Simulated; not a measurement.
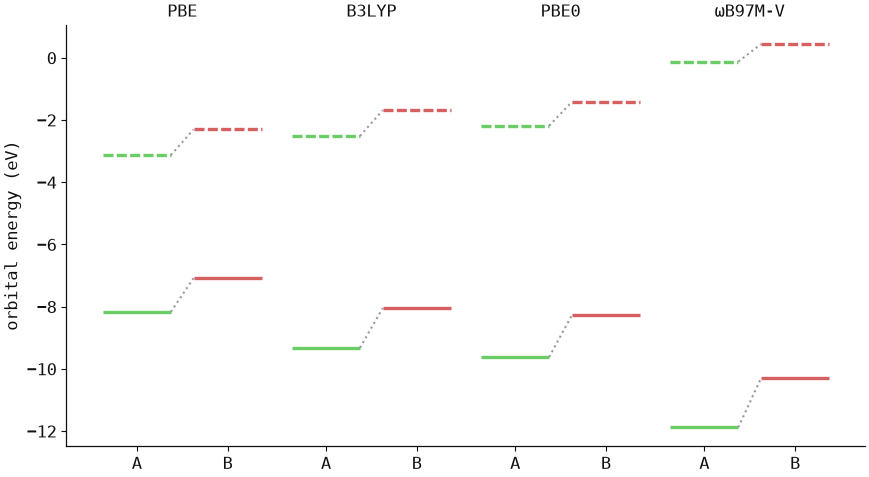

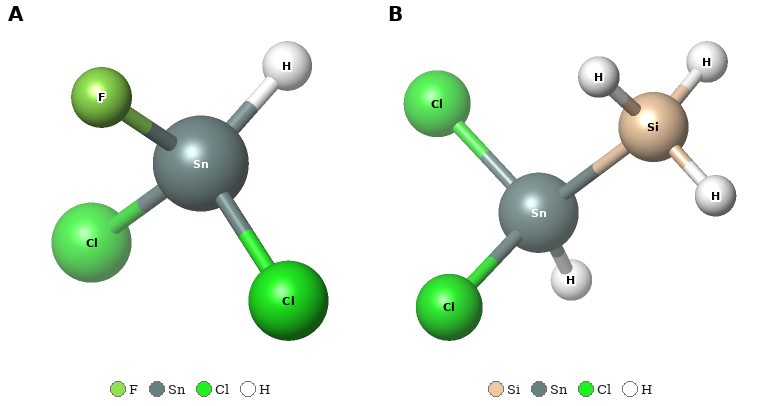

One change: A, SnHCl₂F (SMILES [F][SnH]([Cl])[Cl]), becomes B, SnSiH₄Cl₂ (SMILES [SiH3][SnH]([Cl])[Cl]). F on Sn is replaced by SiH₃. HOMO (solid) and LUMO (dashed) computed in def2-TZVPP at PBE0-D4/def2-TZVP geometries, both minima by their frequencies, gas phase. Empty levels above zero depend strongly on the basis.

**What does the change do to HOMO and LUMO?**

PBE: the HOMO rises by 1.08 eV, the LUMO rises by 0.82 eV, and the separation goes from 5.04 to 4.78 eV. B3LYP: the HOMO rises by 1.27 eV, the LUMO rises by 0.83 eV, and the separation goes from 6.81 to 6.36 eV. PBE0: the HOMO rises by 1.34 eV, the LUMO rises by 0.76 eV, and the separation goes from 7.44 to 6.86 eV. ωB97M-V: the HOMO rises by 1.58 eV, the LUMO rises by 0.56 eV, and the separation goes from 11.76 to 10.74 eV.

**Do the functionals agree on the effect?**

They agree on the direction for both levels; the HOMO shift lies between 1.08 and 1.58 eV and the LUMO shift between 0.56 and 0.83 eV, while the separations themselves differ by up to 6.7 eV between functionals.

Known limits of this run: core potentials past krypton; spin-orbit coupling is left out, and with Sn it can shift these values.
